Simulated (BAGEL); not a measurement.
**Si2H6O ((H3Si)2O), step by step**

We compute energy and forces (B3LYP/cc-pVDZ), then energy and forces (B3LYP/cc-pV(D+d)Z), then energy and forces (B3LYP/cc-pVTZ), then energy and forces (B3LYP/cc-pV(T+d)Z) of Si2H6O ((H3Si)2O). 

The results are computed with BAGEL 1.2.2.

5 further runs of the same task are left out: 5 set aside as unsound or not needed.

### Step 1. Starting point

The species is Si2H6O (9 atoms), meant as a singlet with charge 0. The coordinates come from a GFN2-xTB relaxation.

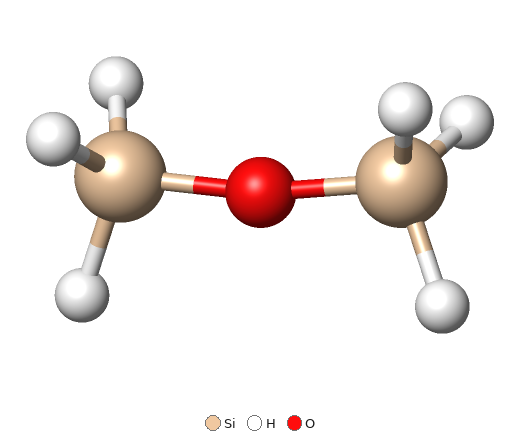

The structure, seen from a chosen angle (silicon light orange, hydrogen white, oxygen red).

### Step 2. Energy and gradient at B3LYP/cc-pVDZ (density fitting with tzvpp-jkfit, property dipole) (run 1)

File input.json:

```json
{ "bagel": [

{
  "title": "molecule",
  "basis": "cc-pvdz.json",
  "df_basis": "tzvpp-jkfit",
  "angstrom": "true",
  "geometry": [
    { "atom": "Si", "xyz": [   -0.974510,   -1.097380,    0.662100 ] },
    { "atom": "H", "xyz": [   -0.984020,   -0.794810,    2.092580 ] },
    { "atom": "H", "xyz": [   -0.501750,   -2.450980,    0.385540 ] },
    { "atom": "H", "xyz": [   -2.272350,   -0.828580,    0.044600 ] },
    { "atom": "O", "xyz": [    0.104270,   -0.108300,   -0.024930 ] },
    { "atom": "Si", "xyz": [    0.983540,    1.088910,   -0.664450 ] },
    { "atom": "H", "xyz": [    2.282690,    0.498130,   -0.975550 ] },
    { "atom": "H", "xyz": [    0.280650,    1.548380,   -1.861200 ] },
    { "atom": "H", "xyz": [    1.081470,    2.144640,    0.341300 ] }
  ]
},
{
  "title": "force",
  "method": [
    { "title": "ks", "xc_func": "b3lyp" }
  ]
}

]}
```

The basis set cc-pVDZ is read from a file made from the Basis Set Exchange's data (not shown).

Launch:

```
$ BAGEL_NUM_THREADS=1 BAGEL input.json > input.out
```

Log:

```text
* using 1 threads per process

  ===============================================================
  ===============================================================

  *** Geometry ***

  { "atom" : "Si", "xyz" : [     -1.841557,     -2.073748,      1.251188 ] },
  { "atom" : "H", "xyz" : [     -1.859528,     -1.501973,      3.954403 ] },
  { "atom" : "H", "xyz" : [     -0.948170,     -4.631681,      0.728565 ] },
  { "atom" : "H", "xyz" : [     -4.294119,     -1.565789,      0.084282 ] },
  { "atom" : "O", "xyz" : [      0.197042,     -0.204657,     -0.047111 ] },
  { "atom" : "Si", "xyz" : [      1.858621,      2.057742,     -1.255629 ] },
  { "atom" : "H", "xyz" : [      4.313659,      0.941329,     -1.843522 ] },
  { "atom" : "H", "xyz" : [      0.530352,      2.926014,     -3.517158 ] },
  { "atom" : "H", "xyz" : [      2.043682,      4.052782,      0.644964 ] },

  Number of auxiliary basis functions:      441

  Since a DF basis is specified, we compute 2- and 3-index integrals:
    o Being stored without compression. Storage requirement is 0.023 GB

  Number of basis functions:       80
  Number of electrons      :       42

    * METHOD: MOLECULE                             0.34

  The gradients will be computed analytically.

  *** Kohn-Sham DFT ***

    * Removing 14690 points whose weight is below 1.00e-10
    * Grid points: 119464

  === Nuclear Repulsion ===
   159.9739380444

       - DIIS with orbital gradients will be used.

  === KS iteration (b3lyp / cc-pvdz.json) ===
      0       -624.09928416          0.19755282           0.88
      1       -634.97112296          0.08734528           0.86
      2       -616.24094496          0.20818200           0.80
      3       -637.83428560          0.16261444           0.89
      4       -640.81107789          0.15974872           0.87
      5       -639.08285304          0.16436753           0.76
      6       -640.39585399          0.16095385           0.89
      7       -635.68636493          0.08511694           0.78
      8       -653.08302840          0.08856224           0.73
      9       -654.86562294          0.07042481           0.81
     10       -656.46394276          0.04507752           0.75
     11       -657.70385596          0.01849573           0.74
     12       -657.74593703          0.01477841           0.76
     13       -657.89537625          0.00184464           0.78
     14       -657.89746814          0.00008416           0.85
     15       -657.89747097          0.00002408           0.81
     16       -657.89747119          0.00000450           0.83
     17       -657.89747120          0.00000102           0.85
     18       -657.89747120          0.00000034           0.74
     19       -657.89747120          0.00000004           0.66
     20       -657.89747120          0.00000001           0.79
     21       -657.89747120          0.00000000           0.63
    * SCF iteration converged.

    * Permanent dipole moment:
           (    0.044123,    -0.049423,    -0.009704) a.u.

  * Nuclear energy gradient

    o Atom   0
        x          0.0090094915
        y          0.0082445392
        z         -0.0059152837
    o Atom   1
        x          0.0039599753
        y          0.0014084760
        z         -0.0134408642
    o Atom   2
        x          0.0007708510
        y          0.0146567659
        z         -0.0007842868
    o Atom   3
        x          0.0137947431
        y          0.0016095736
        z          0.0024838966
    o Atom   4
        x         -0.0045353671
        y          0.0044268711
        z          0.0011367272
    o Atom   5
        x         -0.0073014137
        y         -0.0094925184
        z          0.0054503507
    o Atom   6
        x         -0.0136180431
        y         -0.0005687216
        z          0.0051750878
    o Atom   7
        x          0.0020972867
        y         -0.0077904284
        z          0.0116313160
    o Atom   8
        x         -0.0041784397
        y         -0.0124988831
        z         -0.0057454428
  * Gradient computed with                             13.79

    * METHOD: FORCE                               32.75

  ===============================================================
```

It took 34 s on 1 thread of AMD EPYC (Zen 3), shared host; peak memory 1.1 GiB.

### Step 3. Energy and gradient at B3LYP/cc-pV(D+d)Z (density fitting with tzvpp-jkfit, property dipole) (run 2)

File calc.json:

```json
{ "bagel" : [

{
  "title" : "molecule",
  "basis" : "cc-pv_d+d_z.json",
  "df_basis" : "tzvpp-jkfit",
  "angstrom" : true,
  "geometry" : [
    { "atom" : "Si", "xyz" : [   -0.974510,   -1.097380,    0.662100 ] },
    { "atom" : "H", "xyz" : [   -0.984020,   -0.794810,    2.092580 ] },
    { "atom" : "H", "xyz" : [   -0.501750,   -2.450980,    0.385540 ] },
    { "atom" : "H", "xyz" : [   -2.272350,   -0.828580,    0.044600 ] },
    { "atom" : "O", "xyz" : [    0.104270,   -0.108300,   -0.024930 ] },
    { "atom" : "Si", "xyz" : [    0.983540,    1.088910,   -0.664450 ] },
    { "atom" : "H", "xyz" : [    2.282690,    0.498130,   -0.975550 ] },
    { "atom" : "H", "xyz" : [    0.280650,    1.548380,   -1.861200 ] },
    { "atom" : "H", "xyz" : [    1.081470,    2.144640,    0.341300 ] }
  ]
},
{
  "title" : "force",
  "method" : [
    {
      "title" : "ks",
      "xc_func" : "b3lyp"
    }
  ]
}

]}
```

The basis set cc-pV(D+d)Z is read from a file made from the Basis Set Exchange's data (not shown).

Launch:

```
$ BAGEL_NUM_THREADS=1 BAGEL calc.json > calc.out
```

Log:

```text
* using 1 threads per process

  ===============================================================
  ===============================================================

  *** Geometry ***

  { "atom" : "Si", "xyz" : [     -1.841557,     -2.073748,      1.251188 ] },
  { "atom" : "H", "xyz" : [     -1.859528,     -1.501973,      3.954403 ] },
  { "atom" : "H", "xyz" : [     -0.948170,     -4.631681,      0.728565 ] },
  { "atom" : "H", "xyz" : [     -4.294119,     -1.565789,      0.084282 ] },
  { "atom" : "O", "xyz" : [      0.197042,     -0.204657,     -0.047111 ] },
  { "atom" : "Si", "xyz" : [      1.858621,      2.057742,     -1.255629 ] },
  { "atom" : "H", "xyz" : [      4.313659,      0.941329,     -1.843522 ] },
  { "atom" : "H", "xyz" : [      0.530352,      2.926014,     -3.517158 ] },
  { "atom" : "H", "xyz" : [      2.043682,      4.052782,      0.644964 ] },

  Number of auxiliary basis functions:      441

  Since a DF basis is specified, we compute 2- and 3-index integrals:
    o Being stored without compression. Storage requirement is 0.029 GB

  Number of basis functions:       90
  Number of electrons      :       42

    * METHOD: MOLECULE                             0.40

  The gradients will be computed analytically.

  *** Kohn-Sham DFT ***

    * Removing 14690 points whose weight is below 1.00e-10
    * Grid points: 119464

  === Nuclear Repulsion ===
   159.9739380444

       - DIIS with orbital gradients will be used.

  === KS iteration (b3lyp / cc-pv_d+d_z.json) ===
      0       -602.37995799          0.14103516           1.12
      1       -595.27709504          0.21363583           0.95
      2       -626.86171788          0.17338195           0.80
      3       -648.41780850          0.09271895           0.96
      4       -656.00210950          0.04621173           0.96
      5       -657.88943600          0.00710308           1.12
      6       -657.86391919          0.00825301           1.02
      7       -657.92099221          0.00119583           0.91
      8       -657.92203223          0.00032363           0.83
      9       -657.92212087          0.00001007           0.94
     10       -657.92212095          0.00000129           0.80
     11       -657.92212095          0.00000051           0.93
     12       -657.92212095          0.00000005           0.92
     13       -657.92212095          0.00000001           0.90
     14       -657.92212095          0.00000000           0.95
    * SCF iteration converged.

    * Permanent dipole moment:
           (    0.043431,    -0.048752,    -0.009537) a.u.

  * Nuclear energy gradient

    o Atom   0
        x         -0.0003238839
        y         -0.0001694467
        z         -0.0000008279
    o Atom   1
        x          0.0039554732
        y          0.0019518106
        z         -0.0109273534
    o Atom   2
        x          0.0016302685
        y          0.0123007987
        z         -0.0012840688
    o Atom   3
        x          0.0115125393
        y          0.0020868803
        z          0.0013846387
    o Atom   4
        x         -0.0024186809
        y          0.0022645777
        z          0.0006228049
    o Atom   5
        x          0.0001638171
        y          0.0008330184
        z         -0.0000141026
    o Atom   6
        x         -0.0113616618
        y         -0.0016346982
        z          0.0046416717
    o Atom   7
        x          0.0008491630
        y         -0.0069931977
        z          0.0095266365
    o Atom   8
        x         -0.0040072316
        y         -0.0106443100
        z         -0.0039580111
  * Gradient computed with                             13.51

    * METHOD: FORCE                               29.29

  ===============================================================
```

It took 30 s on 1 thread of AMD EPYC (Zen 3), shared host; peak memory 1.2 GiB.

[end of part 1 of 2]
